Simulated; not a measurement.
**B: geometry relaxation**

- system: B (slab, 2 atoms in the cell)
- method: DFT, RPBE, all-electron LAPW, no spin polarisation

Figures and captions count atoms from 1; the log counts them from 0 in places.

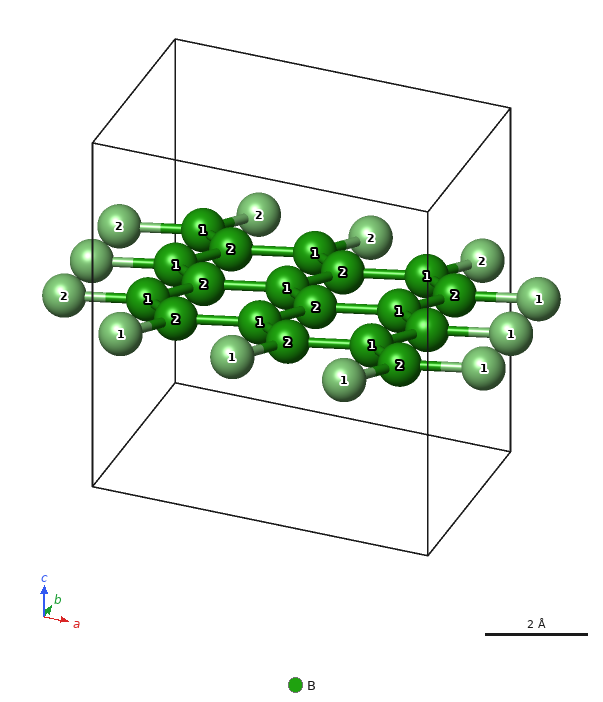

The input geometry (ball-and-stick view of the 3 × 3 repeat of the cell, with the vacuum cut short, seen slightly off an axis; neighbours outside the cell are drawn fainter; atoms are numbered from 1 in the order of the input). An atom can appear more than once, as a periodic image.

## Key numbers

- outcome: converged
- electrons in bands (core shells apart): 10
- free energy: −1352.2100 eV
- Fermi energy: −5.414 eV
- final volume: 177.74 Å³
- largest force (length of the vector) at the end: under 0.001 eV/Å
- hardware: 1 thread of Arm Neoverse V2, 24 GiB of memory available, shared host
- wall time: 18 s
- peak memory: 0.44 GiB

## Notes

Settings chosen away from the usual ones: hamiltonian.xc = "rpbe", scf.mixing.preconditioner = "resta", scf.convergence.dr2_threshold = 0.0001. These settings are looser than, or depart from, a standard set-up, so the numbers are not reference values for this system. Warnings of the run: the SCF threshold is loose for the printed forces; the SCF threshold is looser than advised for the printed stress.

## Input file
```yaml
crystal:
  lattice:
    - [2.9181960234, 0.0, 0.0]
    - [-1.4590980117, 2.5272318895, 0.0]
    - [0.0, 0.0, 23.8]
  atoms:
    - { symbol: B, position: [0.3333333333, 0.6666666667, 0.462184874] }
    - { symbol: B, position: [0.6666666667, 0.3333333333, 0.462184874] }
  periodic: [true, true, false]
kpoints:
  mp_grid: { grid: [15, 15, 1] }
scf:
  occupations: { method: fermi_dirac, width: 0.05 }
  mixing: { preconditioner: resta }
  convergence: { dr2_threshold: 0.0001 }
hamiltonian:
  xc: rpbe
  pseudopotentials: { kind: all_electron, lapw: { basis_error: 0.001 } }
output:
  forces: true
  stress: true
relax:
  f_tol: 0.01
  max_steps: 12
  cell: {}
```

Launched with:
```bash
dft run input.yaml --threads 1 --pin off --max-ram 3584MiB --backend cpu --events-out ev --progress --plain --runs-dir out
```

## What the program printed
```
Warning: scf.convergence.dr2_threshold = 1e-4 eV is looser than this run's default, which is 1e-7 eV or tighter. The error in the forces grows as the threshold's square root, so leave the key out unless less accurate forces are enough
Warning: relax.cell: scf.convergence.dr2_threshold = 1e-4 eV is looser than the 1e-7 eV advised for a relaxation that steers and ends on the stress on datasets or a basis made for the crystal, by an estimate of what a threshold leaves in their stress. Set scf.convergence.dr2_threshold to 1e-7 eV or tighter
The last accepted step is kept in [file] (removed where the run ends without a failure and the disk answers)
LAPW: plane waves up to 9.492 Å⁻¹, error target 1.0e-3 eV per atom; small_component_spin mean_spin; B in spheres of 0.817 Å, 5 of its electrons in bands, Dirac shells [] (how accurate: hamiltonian.pseudopotentials.lapw.basis_error, Limitations)
Engine: dft, aarch64-unknown-linux-gnu
Pseudopotentials: kind: all_electron
Pseudopotential: B, LAPW, valence charge 5, lapw/all_electron/scalar/gaussian/B, Koelling and Harmon's equation, gaussian nucleus
Functional definition: RPBE
  parameter kappa = 0.804
  parameter beta = 0.06672455060314922
  exchange = rpbe_x(kappa = kappa, mu = beta*pi^2/3)
  correlation = pbe_c(beta = beta)
Crystal: 2 atoms, lattice volume = 175.524 Å³
Basis set: ecut = 343.30040665600535 eV, 2585 PW (Γ), exchange–correlation at level 2
Bands: 9, of which v1, the nominal top of the filled ones, is band 5 counted from 1 (4 counted from 0)
Symmetry: 24 space group operations
Space group: P6/mmm (ITA 191), of the structure as read, at distance tolerance 5.6e-5 Å
k-points: 27 of 225
Non-local potential: B, projectors of the file, none
Initial density: superposition of atomic densities (neutral atoms: chi_scale 0, normalization atom)
Initial wavefunctions: plane waves of lowest kinetic energy (no species holds an atomic orbital)
Functional: x = rpbe, c = pbe(β = 0.06672455060314922)
iter 1 solved again at ethr=3.17e-2 eV; its pass at ethr=1.00e-1 eV (dr2=3.17e0 eV) is discarded
SCF iter   1: F=—  HF=-1353.373685 eV  |F-HF|=—  |Δ(HF+E_count)|=         —  Δρ=3.68e-2  dr2=3.17e0  ethr=3.17e-2  ⟨swp⟩=3.6  Hψ=1768  notcnv=0
preconditioner: resta → Resta (q_TF=auto, 1.692 Å⁻¹)  ε∞=1.3, the Penn estimate 1.3378173863470917  [insulator: Δε(μ)=0.164 eV  Ē_g=11.812 eV  σ=0.050 eV  W_gap=0.58  ℏωp=6.9 eV  vacuum switching on, ρ_ref=1.0e-2 e/Å³]
iter 2 solved again at ethr=1.99e-3 eV; its pass at ethr=3.17e-2 eV (dr2=1.99e-1 eV) is discarded
SCF iter   2: F=—  HF=-1352.264230 eV  |F-HF|=—  |Δ(HF+E_count)|=    1.11e0  Δρ=9.36e-3  dr2=1.98e-1  ethr=1.99e-3  ⟨swp⟩=2.9  Hψ=1397  notcnv=0  defer=1
SCF iter   3: F=—  HF=-1352.204969 eV  |F-HF|=—  |Δ(HF+E_count)|=         —  Δρ=1.39e-3  dr2=1.62e-3  ethr=1.98e-3  ⟨swp⟩=3.3  Hψ=823  notcnv=0  defer=2
the basis was enlarged: its passes take 112.3 KiB over the memory plan, 1 of 1 planned eigensolver slots
SCF iter   4: F=—  HF=-1352.207228 eV  |F-HF|=—  |Δ(HF+E_count)|=   2.26e-3  Δρ=1.99e-4  dr2=5.67e-5  ethr=1.62e-5  ⟨swp⟩=3.9  Hψ=819  notcnv=0  defer=3
SCF iter   5: F=-1352.207232 eV  HF=-1352.207231 eV  |F-HF|=5.88e-7  |Δ(HF+E_count)|=   3.37e-6  Δρ=5.93e-5  dr2=4.39e-6  ethr=5.67e-7  ⟨swp⟩=2.6  Hψ=577  notcnv=0  defer=1
SCF 1 converged in 5 iterations: F = -1352.207232 eV  dr2 = 4.39e-6
relax step   1: F+E_penalty+E_count = -1352.20723157 eV  Δ(F+E_penalty+E_count) = +0.000e0 eV  max|allowed force component| = 6.939e-18 eV/Å  Δτ_max = 0.0000 Å  P = +0.992 N/m  Ω = 175.524 Å³  fix = [c, alpha, beta]  reactions: c +0.000 N/m  (5 SCF iters, accepted)
Crystal: 2 atoms, lattice volume = 176.649 Å³
Basis set: ecut = 341.84143283076634 eV, 2585 PW (Γ), exchange–correlation at level 2
Initial density: handed on by an earlier stage of this run
Initial wavefunctions: those handed on with the density
iter 1 solved again at ethr=1.51e-6 eV; its pass at ethr=1.00e-1 eV (dr2=1.51e-4 eV) is discarded
SCF iter   1: F=—  HF=-1352.209418 eV  |F-HF|=—  |Δ(HF+E_count)|=         —  Δρ=2.59e-4  dr2=1.53e-4  ethr=1.51e-6  ⟨swp⟩=5.7  Hψ=1471  notcnv=0
preconditioner: resta → Resta (q_TF=auto, 1.691 Å⁻¹)  ε∞=1.5, the Penn estimate 1.4834005991526444  [insulator: Δε(μ)=0.164 eV  Ē_g=9.843 eV  σ=0.050 eV  W_gap=0.66  ℏωp=6.8 eV  vacuum switching on, ρ_ref=7.0e-3 e/Å³]
SCF iter   2: F=-1352.209366 eV  HF=-1352.209372 eV  |F-HF|=5.34e-6  |Δ(HF+E_count)|=   4.66e-5  Δρ=9.04e-5  dr2=1.54e-5  ethr=1.51e-6  ⟨swp⟩=3.0  Hψ=610  notcnv=0
SCF 2 converged in 2 iterations: F = -1352.209366 eV  dr2 = 1.54e-5
relax step   2: F+E_penalty+E_count = -1352.20936630 eV  Δ(F+E_penalty+E_count) = -2.135e-3 eV  max|allowed force component| = 1.619e-17 eV/Å  Δτ_max = 0.0000 Å  P = +0.486 N/m  Ω = 176.649 Å³  fix = [c, alpha, beta]  reactions: c +0.000 N/m  (2 SCF iters, accepted)
Crystal: 2 atoms, lattice volume = 177.741 Å³
Basis set: ecut = 340.44006332070654 eV, 2585 PW (Γ), exchange–correlation at level 2
iter 1 solved again at ethr=2.24e-6 eV; its pass at ethr=1.00e-1 eV (dr2=2.24e-4 eV) is discarded
SCF iter   1: F=—  HF=-1352.210057 eV  |F-HF|=—  |Δ(HF+E_count)|=         —  Δρ=2.98e-4  dr2=2.13e-4  ethr=2.24e-6  ⟨swp⟩=4.0  Hψ=1307  notcnv=0
preconditioner: resta → Resta (q_TF=auto, 1.689 Å⁻¹)  ε∞=1.5, the Penn estimate 1.483799089103168  [insulator: Δε(μ)=0.178 eV  Ē_g=9.809 eV  σ=0.050 eV  W_gap=0.70  ℏωp=6.8 eV  vacuum switching on, ρ_ref=7.0e-3 e/Å³]
SCF iter   2: F=-1352.209989 eV  HF=-1352.209996 eV  |F-HF|=6.52e-6  |Δ(HF+E_count)|=   6.11e-5  Δρ=1.11e-4  dr2=2.38e-5  ethr=2.13e-6  ⟨swp⟩=3.0  Hψ=610  notcnv=0
SCF 3 converged in 2 iterations: F = -1352.209989 eV  dr2 = 2.38e-5
relax step   3: F+E_penalty+E_count = -1352.20998932 eV  Δ(F+E_penalty+E_count) = -6.230e-4 eV  max|allowed force component| = 2.776e-17 eV/Å  Δτ_max = 0.0000 Å  P = +0.001 N/m  Ω = 177.741 Å³  fix = [c, alpha, beta]  reactions: c +0.000 N/m  (2 SCF iters, accepted)
Basis set: ecut = 340.44006332070654 eV, 2573 PW (Γ), exchange–correlation at level 2
iter 1 solved again at ethr=2.35e-7 eV; its pass at ethr=1.00e-1 eV (dr2=2.35e-5 eV) is discarded
SCF iter   1: F=—  HF=-1352.209998 eV  |F-HF|=—  |Δ(HF+E_count)|=         —  Δρ=1.10e-4  dr2=2.31e-5  ethr=2.35e-7  ⟨swp⟩=7.0  Hψ=1407  notcnv=0
preconditioner: resta → Resta (q_TF=auto, 1.689 Å⁻¹)  ε∞=1.5, the Penn estimate 1.4829422029853065  [insulator: Δε(μ)=0.181 eV  Ē_g=9.817 eV  σ=0.050 eV  W_gap=0.71  ℏωp=6.8 eV  vacuum switching on, ρ_ref=7.0e-3 e/Å³]
SCF iter   2: F=-1352.209998 eV  HF=-1352.209997 eV  |F-HF|=1.67e-6  |Δ(HF+E_count)|=   1.07e-6  Δρ=5.02e-5  dr2=3.63e-6  ethr=2.31e-7  ⟨swp⟩=3.0  Hψ=604  notcnv=0
SCF 4 converged in 2 iterations: F = -1352.209998 eV  dr2 = 3.63e-6
relax step   4: F+E_penalty+E_count = -1352.20999846 eV  Δ(F+E_penalty+E_count) = -9.147e-6 eV  max|allowed force component| = 1.850e-17 eV/Å  Δτ_max = 0.0000 Å  P = -0.018 N/m  Ω = 177.741 Å³  fix = [c, alpha, beta]  reactions: c -0.000 N/m  stress off target by 1.82e-2 N/m on what of the cell is left free  SCF on the basis re-selected at this cell (its energy is not comparable with the rows above)  (2 SCF iters)
```

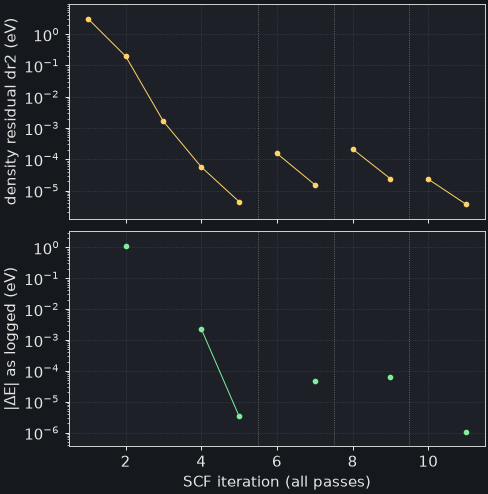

Convergence of the self-consistent field: density residual dr2 and size of the energy change against the SCF iteration. The dotted lines part the SCF passes of the relaxation: geometry steps, rejected trials and re-solves on a re-selected basis. The passes take 5, 2, 2 and 2 iterations.

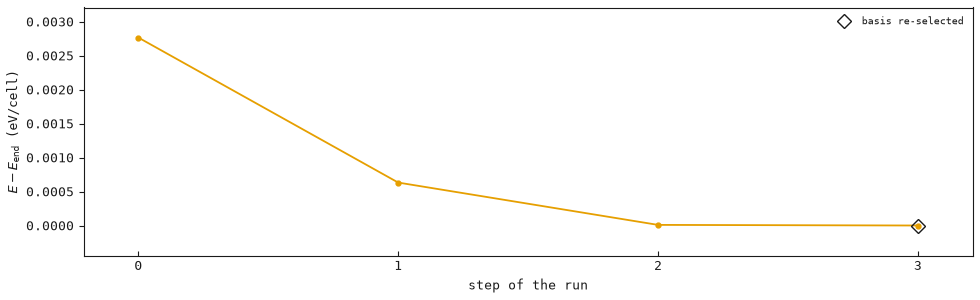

Progress of the relaxation, step by step (the first geometry is step 0 here and step 1 in the log).

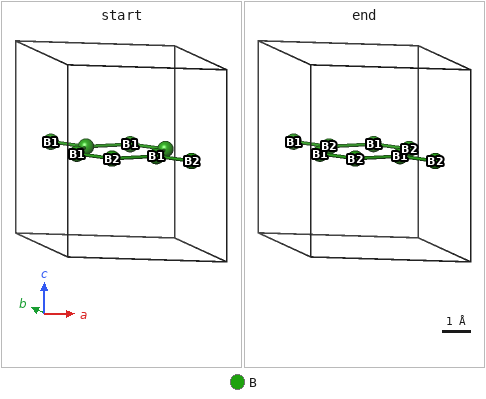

Before (left) and after (right) the relaxation, at one scale (ball-and-stick view of the 2 × 2 repeat of the cell, with the vacuum cut short, seen slightly off an axis). The energy falls by 2.8 meV per cell of the calculation in 2 geometry steps. All forces vanish by symmetry, so only the cell relaxes. No atom moves by more than 0.005 Å relative to the cell. In the plane the drawn cell goes a 5.836 → 5.873 Å (+0.6 %), b 5.836 → 5.873 Å (+0.6 %). Distances before and after: B1–B2 1.685 → 1.695 Å. A last SCF at the same geometry on a re-selected plane-wave basis shifts the energy by next to nothing (0.0 meV per cell of the calculation). (Atoms are counted from 1 in the order of the input.)

```
basis re-selected at this cell: Δ(F+E_penalty+E_count) = -9.147e-6 eV, ΔP = -0.019 N/m vs the last step (what re-selecting the basis moved, after the strain that the cell walked since its last selection, with what the two solves' SCF thresholds leave and, on support functions, any second-order correction that the steps lacked; it is no measure of the basis error at this ecutwfc). This SCF's stress stands 1.82e-2 N/m from its target on what of the cell is left free (relax.cell.stress_2d_tol is 5.00e-2 N/m) and its largest allowed force component is 1.85e-17 eV/Å (relax.f_tol is 1.00e-2 eV/Å): within both
SCF converged after 2 iterations
Free energy (F): -1352.209998 eV
Harris-Foulkes:  -1352.209997 eV  (|F-HF|=1.67e-6)
Internal energy: -1352.203506 eV  (E = F + TS)
E sigma→0 (E₀):  -1352.206752 eV
Entropy (-TS):   -0.006492 eV (-3.246 meV/atom)
Fermi energy:    -5.414405 eV
--- Per-component energies (eV) ---
  E_band       = -767.811437
  E_kinetic    = 1346.311065
  E_xc         = -220.753905
  E_electrostatic = -2477.760667  (all electrons and nuclei)
  E_smearing   = -0.006492  (= −TS)
  E_closure    = 0.000000  (closes the sum)
  E_atoms      = -1341.947719  (free atoms, spherical and without spin; not in F)
  Σ components = -1352.209998   (vs F -1352.209998, Δ=0.00e0)
  Basis errors (estimates in eV, not in F): energy 7.6e-4 per atom: plane waves 7.2e-4 (4.6e-4 summed), levels above the bands 1.1e-53, relativity 5.8e-9, radial functions 3.6e-5, core shells 0.0e0; eigenvalues (radial functions only) 7.8e-7; not estimated: angular momenta, meshes, grids; target (lapw.basis_error) 1.0e-3; muffin-tin radii B 0.821 Å
--- Forces (eV/Å), atoms counted from 1 ---
  atom   1  B     -0.00000000     0.00000000     0.00000000
  atom   2  B     -0.00000000    -0.00000000     0.00000000
  max |Σ_I F_I| component: 9.25e-18 eV/Å
--- 2D stress c σ (N/m, compression-positive) ---
       -0.018172       0.000000       0.000000
        0.000000      -0.018172       0.000000
        0.000000       0.000000       0.000000
  P = ½ c Tr σ = -0.0182 N/m
--- Relaxed structure (3 steps of the walk, 3 accepted, 1 SCFs on fresh bases) ---
  F+E_penalty+E_count = -1352.20999846 eV   max|allowed force component| = 1.850e-17 eV/Å   (the final SCF, on the basis selected at the relaxed cell)
  cell:  # Å, volume = 177.7407 Å³
    - [2.9365655712655627, 0.0, 0.0]
    - [-1.4682827856327814, 2.54314038459474, 0.0]
    - [0.0, 0.0, 23.8]
  atoms:
    - { symbol: B, position: [0.3333333333333333, 0.6666666666666666, 0.462184874] }
    - { symbol: B, position: [0.6666666666666666, 0.3333333333333333, 0.462184874] }
```

## Trajectory as extended XYZ (Å, eV, eV/Å), 4 frames, from step=1 to step=4
```
2
Lattice="2.9182 0.0000 0.0000 -1.4591 2.5272 0.0000 0.0000 0.0000 23.8000" Properties=species:S:1:pos:R:3:forces:R:3 step=1 energy=-1352.20723
B     0.0000    1.6848   11.0000    0.0000   0.0000   0.0000
B     1.4591    0.8424   11.0000    0.0000   0.0000   0.0000
2
Lattice="2.9275 0.0000 0.0000 -1.4638 2.5353 0.0000 0.0000 0.0000 23.8000" Properties=species:S:1:pos:R:3:forces:R:3 step=2 energy=-1352.20937
B     0.0000    1.6902   11.0000    0.0000   0.0000   0.0000
B     1.4638    0.8451   11.0000    0.0000   0.0000   0.0000
2
Lattice="2.9366 0.0000 0.0000 -1.4683 2.5431 0.0000 0.0000 0.0000 23.8000" Properties=species:S:1:pos:R:3:forces:R:3 step=3 energy=-1352.20999
B     0.0000    1.6954   11.0000    0.0000   0.0000   0.0000
B     1.4683    0.8477   11.0000    0.0000   0.0000   0.0000
2
Lattice="2.9366 0.0000 0.0000 -1.4683 2.5431 0.0000 0.0000 0.0000 23.8000" Properties=species:S:1:pos:R:3:forces:R:3 step=4 energy=-1352.21000
B     0.0000    1.6954   11.0000    0.0000   0.0000   0.0000
B     1.4683    0.8477   11.0000    0.0000   0.0000   0.0000
```
